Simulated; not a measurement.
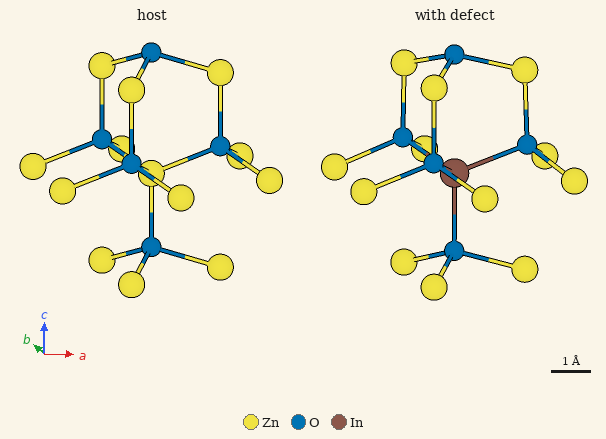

Left: perfect ZnO. Right: the same region with one point defect, after relaxing the atoms in a supercell of 96 sites. A ball-and-stick model of the atoms within 3.3 Å of one point, seen slightly off an axis.

Method: DFT, PBEsol, PAW, plane waves. Set-up: plane-wave cutoff 420 eV; k-point mesh 1 × 1 × 1; mesh shifted by (0.25, 0.25, 0.25); no spin polarisation. Fermi-Dirac smearing of 0.01 eV. A uniform background neutralises the charged cell. The axes drawn are those of the host's conventional cell.

What kind of defect was made?

Answer. A zinc atom is replaced by indium.

The charge state of the cell is −1.

What does the relaxation do around it?

Answer. In the host the Zn atom has 4 O at 1.97 Å; the In atom ends with 4 O at 2.07 to 2.09 Å. Of the host's atoms, an oxygen atom moves furthest from its site, by 0.12 Å.

Limits of the set-up: the cell is charged, on a uniform background, and energies carry no finite-size correction.

The PBEsol relaxation behind this (96 atoms in its input) needed 4.3 s of wall time on one NVIDIA GB200 GPU, with 8 threads of Arm Neoverse V2. The machine was shared, so the time is rough. The program was a development build.
